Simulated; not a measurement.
# GaN (F-43m): how far a G0W0 gap depends on its settings

Aim: test how the G0W0 gap of GaN in the zincblende structure moves with the number of bands, the screening cutoff and the other choices.

Program: the unnamed code. G0W0, plane waves. Spin-unpolarised throughout; all numbers are computed.

1 further run of the same task is left out (it didn't finish). Runs told in other sessions of the task aren't counted.

**1. Starting point**

The cell was relaxed beforehand with r2SCAN.

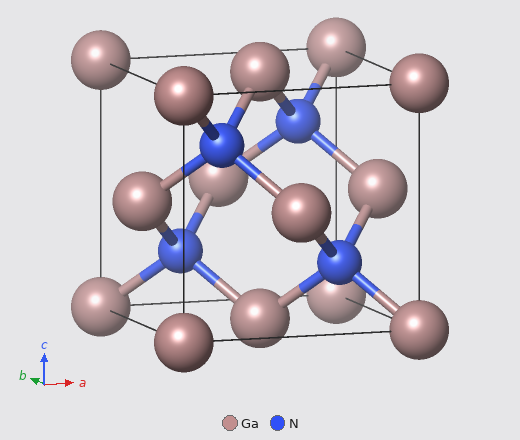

View slightly off an axis; gallium pink, nitrogen blue. The conventional cell is drawn.

Coordinates:

```cif
data_structure
_symmetry_space_group_name_H-M 'F-43m'
_symmetry_Int_Tables_number 216
_cell_length_a 4.4979
_cell_length_b 4.4979
_cell_length_c 4.4979
_cell_angle_alpha 90.000
_cell_angle_beta 90.000
_cell_angle_gamma 90.000
_cell_volume 91.00
loop_
_atom_site_label
_atom_site_type_symbol
_atom_site_symmetry_multiplicity
_atom_site_Wyckoff_symbol
_atom_site_fract_x
_atom_site_fract_y
_atom_site_fract_z
_atom_site_occupancy
Ga1 Ga 4 a 0.00000 0.00000 0.00000 1
N1 N 4 d 0.25000 0.25000 0.75000 1
```

**2. From LDA, 2 empty bands, 80 eV**

Contents of input.yaml:

```yaml
crystal:
  lattice:
    - [0.0, 2.2489525415, 2.2489525415]
    - [2.2489525415, 0.0, 2.2489525415]
    - [2.2489525415, 2.2489525415, 0.0]
  atoms:
    - { symbol: Ga, position: [0.0, 0.0, 0.0] }
    - { symbol: "N", position: [0.25, 0.25, 0.25] }
kpoints:
  mp_grid: { grid: [4, 4, 4] }
hamiltonian:
  xc: lda
scf:
  occupations: { method: fixed }
gw:
  n_empty_bands: 2
  ecut_chi: 80
  qp_bands: [v1, c1]
  qp_kpoints: band_edges
  screening: { model: contour_deformation }
```

Run with:

```console
$ dft run input.yaml --threads 4 --pin off --max-ram 3686MiB --backend cpu --events-out ev --progress --plain --runs-dir out
```

The program printed (excerpt; [...] marks lines left out):

```text
Warning: RAYON_NUM_THREADS=4 ignored (pool sized by the plan → 4); use --threads N
[...]
Pseudopotentials: kind: paw
Pseudopotential: Ga, paw, valence charge 13, recommended cutoff 420 eV (normal), Ga.paw
Pseudopotential: N, paw, valence charge 5, recommended cutoff 420 eV (normal), N.paw
Functional definition: SPW92
[...]
Crystal: 2 atoms, lattice volume = 22.749 Å³
Basis set: ecut = 420 eV, 459 PW (Γ)
Bands: 13, of which v1, the nominal top of the filled ones, is band 9 counted from 1 (8 counted from 0)
Symmetry: 24 space group operations
Space group: F-43m (ITA 216), of the structure as read, at distance tolerance 2.8e-5 Å
k-points: 8 of 64 (time reversal used)
[...]
SCF iter   1: F=—  HF=-4082.013560 eV  |F-HF|=—  |Δ(HF+E_count)|=         —  Δρ=1.04e-2  dr2=2.16e-2  ethr=1.77e-3  ⟨swp⟩=4.1  Hψ=475  notcnv=0  defer=13
[...]
SCF iter   6: F=-4082.006925 eV  HF=-4082.006925 eV  |F-HF|=2.43e-9  |Δ(HF+E_count)|=   9.66e-9  Δρ=6.41e-6  dr2=4.46e-9  ethr=5.56e-10  ⟨swp⟩=3.8  Hψ=365  notcnv=0
[...]
NSCF: frozen V_eff on 8 k-points
G₀W₀ screening: q 1/8
G₀W₀ screening: q 2/8 (q-point 5)
G₀W₀ screening: q 3/8 (q-point 6)
G₀W₀ screening: q 4/8 (q-point 2)
G₀W₀ screening: q 5/8 (q-point 4)
G₀W₀ screening: q 6/8 (q-point 8)
G₀W₀ screening: q 7/8 (q-point 3)
G₀W₀ screening: q 8/8 (q-point 7)
G₀W₀ self-energy: k 1/4
G₀W₀ self-energy: k 2/4
G₀W₀ self-energy: k 3/4
G₀W₀ self-energy: k 4/4
NSCF: frozen V_eff on 1 k-points
SCF converged after 6 iterations
[...]
  gw.qp_kpoints: band_edges: 4 of 8 stored k-points solved, in 1 pass; an edge of the gap read off the rows below is read off those points alone
    valence top: of the k-points left out ik 5 came nearest to being solved in a further pass, in band 9 (counted from 1, as in the quasiparticle table): it holds the edge there only if its correction is more favourable than any solved in that band by at least 1.053 eV; those differ by 0.208 eV
    conduction bottom: of the k-points left out ik 3 came nearest to being solved in a further pass, in band 10 (counted from 1, as in the quasiparticle table): it holds the edge there only if its correction is more favourable than any solved in that band by at least 2.215 eV; those [...]
  `?` marks the rows in doubt; gw_qp.tsv's column doubts and the gw_qp event give each row's grounds
    ik  band        ε_KS         Σx   Σc(E_QP)       V_xc       Z   E_QP_lin       E_QP  E_QP is
     0     9      9.4202   -24.0778     4.0872   -20.4783  0.7474     9.9021     9.9080  root
     0    10     11.1672   -11.2413    -2.6819   -16.0982  0.7845    13.3314    13.3421  root ?
     1     9      8.8864   -23.4610     4.1619   -19.7547  0.7448     9.3366     9.3419  root
     1    10     13.4423   -10.8128    -2.6633   -16.2671  0.7835    16.0436    16.2333  root ?
     2     9      8.4298   -22.9765     4.2492   -19.1551  0.7415     8.8528     8.8576  root
     2    10     13.9609   -10.0737    -2.6102   -15.7814  0.8041    16.8243    17.0584  root ?
     6     9      6.6558   -21.2835     4.5001   -17.0630  0.7252     6.9330     6.9354  root
     6    10     12.6360    -8.7155    -3.0701   -13.4114  0.8062    14.5468    14.2619  root ?
```

Run time: 1.3 s. Hardware: 4 threads of Arm Neoverse N1, shared host; peak memory 0.26 GiB.

The run ends with 3.43 eV on its mesh, which is not to be quoted. So few empty bands can't build the screening or the self-energy.

**3. From HSE06, 25 empty bands, 100 eV**

input.yaml, as its differences from that of step 2:

```diff
@@ -11,3 +11,3 @@
 hamiltonian:
-  xc: lda
+  xc: hse06
 scf:
@@ -15,4 +15,4 @@
 gw:
-  n_empty_bands: 2
-  ecut_chi: 80
+  n_empty_bands: 25
+  ecut_chi: 100
   qp_bands: [v1, c1]
```

Run with:

```console
$ dft run input.yaml --threads 4 --pin off --max-ram 3686MiB --backend cpu --events-out ev --progress --plain --runs-dir out
```

The program printed:

```text
Warning: RAYON_NUM_THREADS=4 ignored (pool sized by the plan → 4); use --threads N
Engine: dft, aarch64-unknown-linux-gnu
Pseudopotentials: kind: paw
Pseudopotential: Ga, paw, valence charge 13, recommended cutoff 420 eV (normal), Ga.paw
Pseudopotential: N, paw, valence charge 5, recommended cutoff 420 eV (normal), N.paw
Functional definition: HSE06
  parameter a = 0.25
  parameter omega = 0.11/bohr
  exchange = pbe_x - a*pbe_x_sr(omega) + a*exact_x_sr(omega)
  correlation = pbe_c
davidson cushion auto → on  (no smearing: the cushion is to keep the highest requested band from converging to the state above it; pin scf.eigensolver.cushion to override)
Crystal: 2 atoms, lattice volume = 22.749 Å³
Basis set: ecut = 420 eV, 459 PW (Γ)
Bands: 13, of which v1, the nominal top of the filled ones, is band 9 counted from 1 (8 counted from 0)
Symmetry: 24 space group operations
Space group: F-43m (ITA 216), of the structure as read, at distance tolerance 2.8e-5 Å
k-points: 8 of 64 (time reversal used)
Non-local potential: Ga, projectors of the file, l = 0: 2, l = 1: 2, l = 2: 3, l = 3: 1
Non-local potential: N, projectors of the file, l = 0: 2, l = 1: 2, l = 2: 1
PAW form: soft (Blöchl's): semilocal exchange-correlation on the pseudo side does not see the compensation charge
PAW frozen core: Ga, regenerated for the run's functional, and the local potential with it (the file was generated under x = pbe(κ = 0.804, μ = 0.2195149727645171), c = pbe(β = 0.06672455060314922))
PAW frozen core: N, regenerated for the run's functional, and the local potential with it (the file was generated under x = pbe(κ = 0.804, μ = 0.2195149727645171), c = pbe(β = 0.06672455060314922))
PAW one-centre angular grid: Ga, 590 points (default); XC on 64 Gauss nodes
PAW one-centre angular grid: N, 110 points (default); XC on 64 Gauss nodes
Initial density: superposition of atomic densities (neutral atoms: chi_scale 0, normalization atom), corrected by the library's trained network
Initial wavefunctions: pseudopotential atomic-orbital guess
Functional: x = pbe(κ = 0.804, μ = 0.2195149727645171), c = pbe(β = 0.06672455060314922), warm-up for x = pbe(κ = 0.804, μ = 0.2195149727645171) + 0.25 (exact − pbe) at short range (hse, ω = 0.20786987370883472 Å⁻¹), c = pbe(β = 0.06672455060314922); HSE06 as pw.x's `hse` composes it (authors' and Libxc's form: `xc: wpbeh`)
SCF iter   1: F=—  HF=-4167.834207 eV  |F-HF|=—  |Δ(HF+E_count)|=         —  Δρ=2.82e-3  dr2=1.82e-3  ethr=1.77e-3  ⟨swp⟩=6.1  Hψ=481  notcnv=0
preconditioner: auto → none  [insulator: Δε(μ)=1.753 eV  Ē_g=18.814 eV  n_scr=8 (ndim 8)  ℏωp=33.0 eV  f_vac=0.001]
SCF iter   2: F=—  HF=-4167.834160 eV  |F-HF|=—  |Δ(HF+E_count)|=   4.71e-5  Δρ=1.68e-3  dr2=4.34e-4  ethr=1.01e-5  ⟨swp⟩=4.0  Hψ=324  notcnv=0
iter 3 solved again at ethr=1.31e-7 eV; its pass at ethr=2.41e-6 eV (dr2=2.36e-5 eV) is discarded
SCF iter   3: F=-4167.834118 eV  HF=-4167.834082 eV  |F-HF|=3.53e-5  |Δ(HF+E_count)|=   7.75e-5  Δρ=4.91e-4  dr2=2.35e-5  ethr=1.31e-7  ⟨swp⟩=2.4  Hψ=508  notcnv=0
SCF 1 stopped early in 3 iterations: F = -4167.834118 eV  dr2 = 2.35e-5
Initial density: handed on by an earlier stage of this run
Initial wavefunctions: those handed on with the density
Functional: x = pbe(κ = 0.804, μ = 0.2195149727645171) + 0.25 (exact − pbe) at short range (hse, ω = 0.20786987370883472 Å⁻¹), c = pbe(β = 0.06672455060314922); HSE06 as pw.x's `hse` composes it (authors' and Libxc's form: `xc: wpbeh`)
Exchange kernel: α = 0.2500, screened, ω = 0.2079 Å⁻¹, Wigner–Seitz truncation, v(0) = 971.4135 eV·Å³, q-mesh 4×4×4, nearest image of the exchange supercell L = 12.72 Å, pair-density grid 15×15×15, without the augmentation charges, whose exchange is taken in its separable form by FFT convolution over the k-point mesh (sized by the pseudopotential files, 18×18×18 at the most), smooth part of the exact exchange by density-matrix convolution
Frozen-core exchange: fock
SCF iter   1: F=—  HF=-4168.345248 eV  |F-HF|=—  |Δ(HF+E_count)|=         —  Δρ=1.79e-2  dr2=2.90e-2  ethr=1.30e-6  ⟨swp⟩=5.6  Hψ=543  notcnv=0
preconditioner: auto → none  [insulator: Δε(μ)=2.999 eV  Ē_g=22.030 eV  n_scr=8 (ndim 8)  ℏωp=33.0 eV  f_vac=0.002]
SCF iter   2: F=—  HF=-4168.331197 eV  |F-HF|=—  |Δ(HF+E_count)|=   1.41e-2  Δρ=4.38e-3  dr2=3.01e-3  ethr=1.30e-6  ⟨swp⟩=4.0  Hψ=446  notcnv=0
SCF iter   3: F=—  HF=-4168.338529 eV  |F-HF|=—  |Δ(HF+E_count)|=   7.33e-3  Δρ=4.34e-3  dr2=1.58e-3  ethr=1.30e-6  ⟨swp⟩=4.0  Hψ=433  notcnv=0
SCF iter   4: F=—  HF=-4168.338284 eV  |F-HF|=—  |Δ(HF+E_count)|=   2.45e-4  Δρ=1.47e-3  dr2=1.69e-4  ethr=1.30e-6  ⟨swp⟩=3.0  Hψ=307  notcnv=0
SCF iter   5: F=—  HF=-4168.338417 eV  |F-HF|=—  |Δ(HF+E_count)|=   1.33e-4  Δρ=4.22e-4  dr2=2.46e-5  ethr=8.93e-7  ⟨swp⟩=2.5  Hψ=248  notcnv=0
SCF iter   6: F=-4168.338405 eV  HF=-4168.338409 eV  |F-HF|=4.75e-6  |Δ(HF+E_count)|=   7.55e-6  Δρ=1.48e-4  dr2=6.54e-6  ethr=1.31e-7  ⟨swp⟩=3.0  Hψ=335  notcnv=0
SCF 2 stopped early in 6 iterations: F = -4168.338405 eV  dr2 = 6.54e-6
hybrid outer 1: dexx = +8.406e-3 eV, tail = 3.71e-5 eV
Exchange kernel: α = 0.2500, screened, ω = 0.2079 Å⁻¹, Wigner–Seitz truncation, v(0) = 971.4135 eV·Å³, q-mesh 4×4×4, nearest image of the exchange supercell L = 12.72 Å, pair-density grid 15×15×15, without the augmentation charges, whose exchange is taken in its separable form by FFT convolution over the k-point mesh (sized by the pseudopotential files, 18×18×18 at the most), smooth part of the exact exchange by density-matrix convolution
Frozen-core exchange: fock
SCF iter   1: F=—  HF=-4168.338146 eV  |F-HF|=—  |Δ(HF+E_count)|=         —  Δρ=6.50e-5  dr2=1.24e-6  ethr=1.03e-6  ⟨swp⟩=2.8  Hψ=255  notcnv=0
preconditioner: auto → none  [insulator: Δε(μ)=3.034 eV  Ē_g=21.855 eV  n_scr=8 (ndim 8)  ℏωp=33.0 eV  f_vac=0.002]
iter 2 solved again at ethr=1.74e-10 eV; its pass at ethr=5.22e-9 eV (dr2=3.13e-8 eV) is discarded
SCF iter   2: F=-4168.338147 eV  HF=-4168.338147 eV  |F-HF|=2.26e-8  |Δ(HF+E_count)|=   4.27e-7  Δρ=1.91e-5  dr2=8.74e-8  ethr=1.74e-10  ⟨swp⟩=2.4  Hψ=628  notcnv=0
SCF 3 converged in 2 iterations: F = -4168.338147 eV  dr2 = 8.74e-8
hybrid outer 2: dexx = +4.135e-7 eV, tail = 2.83e-7 eV, Δε = 4.49e-3 eV (about 5.11e-4 eV left of the loop's levels)
NSCF: frozen V_eff on 8 k-points
Exchange-term sweep: 0 of 8 (spin, k) points
Exchange-term sweep: 1 of 8 (spin, k) points
Exchange-term sweep: 2 of 8 (spin, k) points
Exchange-term sweep: 3 of 8 (spin, k) points
Exchange-term sweep: 4 of 8 (spin, k) points
Exchange-term sweep: 5 of 8 (spin, k) points
Exchange-term sweep: 6 of 8 (spin, k) points
Exchange-term sweep: 7 of 8 (spin, k) points
Exchange-term sweep: 8 of 8 (spin, k) points
G₀W₀ screening: q 1/8
G₀W₀ screening: q 2/8 (q-point 5)
G₀W₀ screening: q 3/8 (q-point 6)
G₀W₀ screening: q 4/8 (q-point 2)
G₀W₀ screening: q 5/8 (q-point 4)
G₀W₀ screening: q 6/8 (q-point 8)
G₀W₀ screening: q 7/8 (q-point 3)
G₀W₀ screening: q 8/8 (q-point 7)
G₀W₀ self-energy: k 1/4
G₀W₀ self-energy: k 2/4
G₀W₀ self-energy: k 3/4
G₀W₀ self-energy: k 4/4
NSCF: frozen V_eff on 1 k-points
hybrid SCF converged: 2 outer / 8 inner (+3 warm-up), last move |dexx| = 4.14e-7 eV, tail = 2.83e-7 eV
Stability not checked: this state was not tested for a lower state beside it, because the functional holds exact exchange (a hybrid, or Hartree-Fock), whose exchange loop this test does not read (fock_operator; see scf.lower_state_search)
Free energy (F): -4168.338147 eV
Frozen-core exchange: fock
Harris-Foulkes:  -4168.338147 eV  (|F-HF|=2.26e-8)
Internal energy: -4168.338147 eV  (E = F + TS)
E sigma→0 (E₀):  -4168.338147 eV
Fermi energy:    8.932319 eV
--- Per-component energies (eV) ---
  E_band       = -45.005606
  E_kinetic    = 247.079305
  E_local      = -1949.029882  (includes V_loc(G=0)·N_el)
  E_nonlocal   = 474.823946
  E_hartree    = 900.814021
  E_xc         = -103.592136
  E_vxc        = -107.183278  (∫ρ·V_xc dr)
  E_exx        = -62.035414  (= α·E_x^exact, valence–valence)
  E_paw        = -2085.842981  (= ΣΔE_a)
  E_vpaw       = -388.252889  (= ΣTr[D̂ρ^β])
  E_aug_tail   = 0.000125  (compensation charges beyond the density's cutoff)
  E_ewald      = -1590.645230
  E_core_change = 0.090099  (= ΣΔE_core)
  E_smearing   = -0.000000  (= −TS)
  E_closure    = -0.000000  (closes the sum)
  Σ components = -4168.338147   (vs F -4168.338147, Δ=9.09e-13)
--- Band table (eV; the first three rows and the last of 8) ---
  k-point 0: bands = ["-8.5426", "-6.7802", "-6.7802", "-6.7802", "-6.4618", "-6.4618", "8.9323", "8.9323", "8.9323", "11.9670", "20.8805"]
  k-point 1: bands = ["-8.1360", "-6.7216", "-6.7216", "-6.4585", "-6.4585", "-6.2080", "4.8001", "8.3723", "8.3723", "14.4331", "19.3701"]
  k-point 2: bands = ["-7.9875", "-6.6930", "-6.6930", "-6.4226", "-6.4226", "-4.7365", "1.3535", "7.8875", "7.8875", "15.0582", "19.3773"]
  k-point 7: bands = ["-7.8976", "-6.6185", "-6.6179", "-6.4699", "-6.4506", "-3.9029", "2.8736", "4.8934", "5.0553", "16.4533", "19.2978"]
  guard bands above this table: 2 of the run's 13 bands. The solve was not asked for them (output.publish_guard_bands: true or output.eigenvalues: true publishes all)
--- G₀W₀: contour deformation, 6 samples at zero and on the imaginary axis and 2 off it, 64 q-points, 25 empty bands' worth ---
  eigenvalues of the whole cell's RPA ε∞ on this k-mesh (on a slab, of 1 + 4πα/V) = 5.6204, 5.6204, 5.6204; static W/v taken at q = 0 is 0.177925
  bands read: the sum over 34 bands ends inside a degenerate multiplet in 4 slots, whose members it reads at an even weight; the widest, k=0: bands 33 to 35 (counted from 1) at 2/3 each
  gw.qp_kpoints: band_edges: 4 of 8 stored k-points solved, in 1 pass; an edge of the gap read off the rows below is read off those points alone
    valence top: of the k-points left out ik 5 came nearest to being solved in a further pass, in band 9 (counted from 1, as in the quasiparticle table): it holds the edge there only if its correction is more favourable than any solved in that band by at least 1.105 eV; those differ by 0.158 eV
    conduction bottom: of the k-points left out ik 3 came nearest to being solved in a further pass, in band 10 (counted from 1, as in the quasiparticle table): it holds the edge there only if its correction is more favourable than any solved in that band by at least 2.535 eV; those differ by 0.424 eV
    ik  band        ε_KS         Σx   Σc(E_QP)       V_xc       Z   E_QP_lin       E_QP  E_QP is
     0     9      8.9323   -23.8553     3.3892   -20.8290  0.7950     9.2940     9.2953  root
     0    10     11.9670   -10.5715    -3.6076   -14.8863  0.8222    12.6793    12.6742  root
     1     9      8.3723   -23.2873     3.4395   -20.1779  0.7937     8.7013     8.7025  root
     1    10     14.4331   -10.2295    -3.8951   -14.9024  0.8173    15.2177    15.2109  root
     2     9      7.8875   -22.8477     3.5082   -19.6494  0.7920     8.1964     8.1974  root
     2    10     15.0582    -9.4903    -4.0682   -14.2924  0.8272    15.7981    15.7921  root
     6     9      6.0075   -21.2766     3.7146   -17.7670  0.7842     6.2119     6.2124  root
     6    10     13.3790    -8.0221    -3.7196   -12.0954  0.8358    13.7340    13.7328  root
```

Run time: 9.8 s. Hardware: 4 threads of Arm Neoverse N1, shared host; peak memory 0.47 GiB.

With 25 empty bands and 100 eV for the screening, the 4×4×4 mesh shows 3.03 eV for HSE06 and 3.38 eV for the quasiparticles (+0.35 eV). The renormalisation factors Z of the two edge bands lie between 0.78 and 0.84.

(Part 1 of 2 ends here.)
